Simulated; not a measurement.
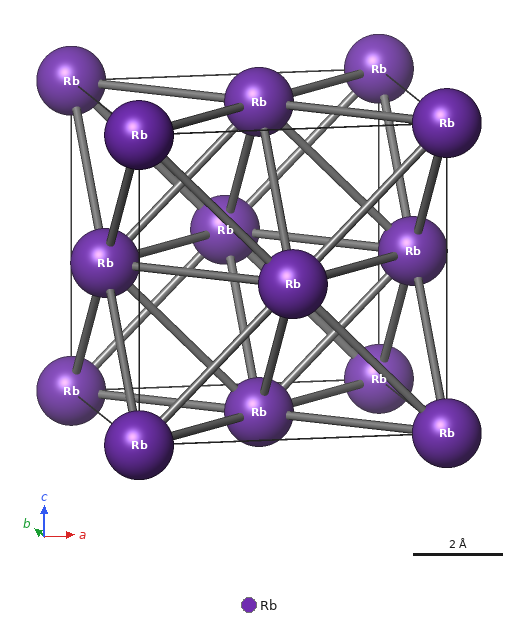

*The structure as given in the input (ball-and-stick view of the cell 4 times as large as that of the calculation, set on its symmetry axes, seen slightly off an axis). An atom can appear more than once, as a periodic image.*

**Single-point calculation of Rb**

Rb (Fm-3m, 1 atom in the cell), computed with DFT, PBE, all-electron PAW with datasets made for the crystal, scalar-relativistic, no spin polarisation.

It belongs to a series of runs on one base structure; here: volume scaled by 1, crystal datasets.

### The input
```yaml
crystal:
  lattice:
    - [0.0, 3.5730106134, 3.5730106134]
    - [3.5730106134, 0.0, 3.5730106134]
    - [3.5730106134, 3.5730106134, 0.0]
  atoms:
    - { symbol: Rb, position: [0.0, 0.0, 0.0] }
kpoints:
  mp_grid: { grid: [10, 10, 10] }
scf:
  occupations: { method: fermi_dirac, width: 0.08 }
hamiltonian:
  xc: pbe
  pseudopotentials: { kind: all_electron, datasets: crystal }
output:
  forces: true
  stress: true
  eigenvalues: true
```

Run as:
```bash
dft run input.yaml --threads 1 --pin off --max-ram 2048MiB --backend cpu --events-out ev --progress --plain --runs-dir out
```

### The program's output
```
hamiltonian.pseudopotentials.datasets: crystal makes datasets for this crystal and solves the spheres of its atoms anew in each pass: cutoff 180.0 eV, the density's 720.0 eV; recipe de1921efd2e9.33, for an error of 0.50 meV an atom under PBE, 0.5 meV for the cell; an energy difference from a run of another recipe may be off by several times the error for the cell, under r2SCAN by more, where some 0.1 meV an atom stays at smaller errors; Rb in spheres of 1.376 Å, 9 of its electrons in bands
Engine: dft, aarch64-unknown-linux-gnu
Pseudopotentials: kind: all_electron
Pseudopotential: Rb, paw, valence charge 9, recommended cutoff 180 eV (normal), crystal/all_electron/pbe/scalar/gaussian/Rb, Koelling and Harmon's equation, gaussian nucleus
Functional definition: PBE
  parameter kappa = 0.804
  parameter beta = 0.06672455060314922
  exchange = pbe_x(kappa = kappa, mu = beta*pi^2/3)
  correlation = pbe_c(beta = beta)
Crystal: 1 atoms, lattice volume = 91.229 Å³
Basis set: ecut = 180 eV, 531 PW (Γ), exchange–correlation on 48×48×48 points (8 copies of the dense FFT grid, shifted against one another)
Bands: 9, of which v1, the nominal top of the filled ones, is band 5 counted from 1 (4 counted from 0)
Symmetry: 48 space group operations
Space group: Fm-3m (ITA 225), of the structure as read, at distance tolerance 4.5e-5 Å
k-points: 47 of 1000
Non-local potential: Rb, projectors of the file, l = 0: 2, l = 1: 2, l = 2: 2
PAW form: soft (Blöchl's): semilocal exchange-correlation on the pseudo side does not see the compensation charge
PAW one-centre angular grid: Rb, 110 points (default); XC on its mesh's 1897 points in the sphere
Initial density: superposition of atomic densities (neutral atoms: chi_scale 0, normalization atom)
Initial wavefunctions: pseudopotential atomic-orbital guess
Functional: x = pbe(κ = 0.804, μ = 0.2195149727645171), c = pbe(β = 0.06672455060314922)
iter 1 solved again at ethr=2.33e-4 eV; its pass at ethr=1.00e-1 eV (dr2=2.09e-2 eV) is discarded
SCF iter   1: F=—  HF=-81122.627700 eV  |F-HF|=—  |Δ(HF+E_count)|=         —  Δρ=3.01e-3  dr2=2.12e-2  ethr=2.33e-4  ⟨swp⟩=6.9  Hψ=3308  notcnv=1
preconditioner: auto → Kerker (q_TF=auto, 1.855 Å⁻¹)  [metal: Δε(μ)=0.099 eV  Ē_g=3.506 eV  σ=0.080 eV  W_gap=0.29  n_scr=14 (ndim 8)  ℏωp=3.9 eV  f_vac=0.000  D(μ)=0.92/eV (n_scr^D=0)]
SCF iter   2: F=—  HF=-81122.624371 eV  |F-HF|=—  |Δ(HF+E_count)|=   3.33e-3  Δρ=1.74e-3  dr2=9.68e-3  ethr=2.33e-4  ⟨swp⟩=2.0  Hψ=655  notcnv=0
SCF iter   3: F=—  HF=-81122.623351 eV  |F-HF|=—  |Δ(HF+E_count)|=   1.02e-3  Δρ=1.21e-3  dr2=4.94e-3  ethr=1.08e-4  ⟨swp⟩=2.0  Hψ=1045  notcnv=0
SCF iter   4: F=—  HF=-81122.623276 eV  |F-HF|=—  |Δ(HF+E_count)|=   7.50e-5  Δρ=5.40e-4  dr2=6.16e-4  ethr=5.49e-5  ⟨swp⟩=2.9  Hψ=846  notcnv=0
iter 5 solved again at ethr=3.01e-7 eV; its pass at ethr=6.84e-6 eV (dr2=2.71e-5 eV) is discarded
SCF iter   5: F=—  HF=-81122.623387 eV  |F-HF|=—  |Δ(HF+E_count)|=   1.11e-4  Δρ=1.42e-4  dr2=2.57e-5  ethr=3.01e-7  ⟨swp⟩=3.0  Hψ=1380  notcnv=0
SCF iter   6: F=—  HF=-81122.623395 eV  |F-HF|=—  |Δ(HF+E_count)|=   7.97e-6  Δρ=4.73e-5  dr2=4.94e-6  ethr=2.86e-7  ⟨swp⟩=2.0  Hψ=660  notcnv=0
SCF iter   7: F=—  HF=-81122.623398 eV  |F-HF|=—  |Δ(HF+E_count)|=   3.03e-6  Δρ=1.50e-5  dr2=5.51e-7  ethr=5.49e-8  ⟨swp⟩=2.9  Hψ=702  notcnv=0
SCF iter   8: F=-81122.623398 eV  HF=-81122.623398 eV  |F-HF|=1.24e-9  |Δ(HF+E_count)|=   4.32e-7  Δρ=3.79e-6  dr2=1.81e-8  ethr=6.12e-9  ⟨swp⟩=2.9  Hψ=701  notcnv=0
SCF 1 converged in 8 iterations: F = -81122.623398 eV  dr2 = 1.81e-8
  Residual-converged pass: ⟨swp⟩=4.3  Hψ=927  notcnv=0  max |occ|·‖R‖ = 3.7e-6 eV (tolerance 3.7e-6 eV)  dr2=1.82e-8  dr2_onsite=4.81e-9  max |Δocc| = 4.0e-9
  greatest PAW one-centre occupation: 0.972 electrons in one spin orbital (limit 2), on the Rb atom at site 0 (counted from 0), in its partial waves of l = 0
SCF converged after 8 iterations
Free energy (F): -81122.623398 eV
Harris-Foulkes:  -81122.623398 eV  (|F-HF|=1.24e-9)
Internal energy: -81122.604078 eV  (E = F + TS)
E sigma→0 (E₀):  -81122.613738 eV
Entropy (-TS):   -0.019321 eV (-19.321 meV/atom)
Past the cutoff: the bands carry plane waves up to 1.75 times it, of which those up to 1.5 times it add -0.000439 eV an atom, each by itself; the spheres take 0.000509 eV an atom off the energy for waves past 1.75 times it
By the cutoff:   a pressure is off by up to 0.005 GPa (1.2 times the spheres' own share and the shells' term, over an atom's volume, and 0.004 GPa: a bound that held against runs at twice the plane waves)
Past the cutoffs: a stress includes 0.0008 GPa for waves and charges beyond them, in addition to the slope of what the spheres take
In the spheres:  the bands' charges fall short by 1.3e-6 e at most (sound up to 1e-3)
Fermi energy:    2.510512 eV
--- Per-component energies (eV) ---
  E_band       = -113.652188
  E_kinetic    = 135.321279
  E_local      = -524.226515  (includes V_loc(G=0)·N_el)
  E_nonlocal   = 45.084190
  E_hartree    = 218.190554
  E_xc         = -78.092819
  E_vxc        = -100.842900  (∫ρ·V_xc dr)
  E_paw        = -81398.077943  (= ΣΔE_a)
  E_vpaw       = -958.739198  (= ΣTr[D̂ρ^β])
  E_ewald      = -374.169856
  E_smearing   = -0.019321  (= −TS)
  E_closure    = 853.367031  (closes the sum)
  Σ components = -81122.623398   (vs F -81122.623398, Δ=0.00e0)
  The terms above E_closure are by the made datasets' own strengths, without shells solved beside the bands.
--- Forces (eV/Å), atoms counted from 1 ---
  atom   1  Rb    -0.00000000     0.00000000     0.00000000
  max |Σ_I F_I| component: 1.03e-32 eV/Å
--- Stress (GPa, compression-positive) ---
        0.009326      -0.000000      -0.000000
       -0.000000       0.009326      -0.000000
        0.000000      -0.000000       0.009326
  P = ⅓ Tr σ = 0.0093 GPa (0.093 kbar)
--- Band table (eV; the first three rows and the last of 47) ---
  k-point 0: bands = ["-26.3706", "-10.4144", "-10.4144", "-10.4144", "0.5573", "6.1166", "6.1166"]
  k-point 1: bands = ["-26.3703", "-10.4235", "-10.4157", "-10.4157", "0.6685", "5.8085", "6.1634"]
  k-point 2: bands = ["-26.3694", "-10.4472", "-10.4189", "-10.4189", "0.9925", "5.1775", "6.2131"]
  k-point 46: bands = ["-26.3657", "-10.4839", "-10.4673", "-10.4493", "3.6131", "4.0178", "4.1377"]
```

### Results in brief

- outcome: converged
- space group (tolerance 0.01 Å): Fm-3m (225)
- electrons in bands (core shells apart): 9
- free energy: −81122.6234 eV
- Fermi energy: 2.511 eV
- pressure: 0.01 GPa
- largest force (length of the vector): under 0.001 eV/Å
- hardware: 1 thread of Arm Neoverse V1, 112 GiB of memory available, shared host
- wall time: 3.7 s
- peak memory: 0.3 GiB
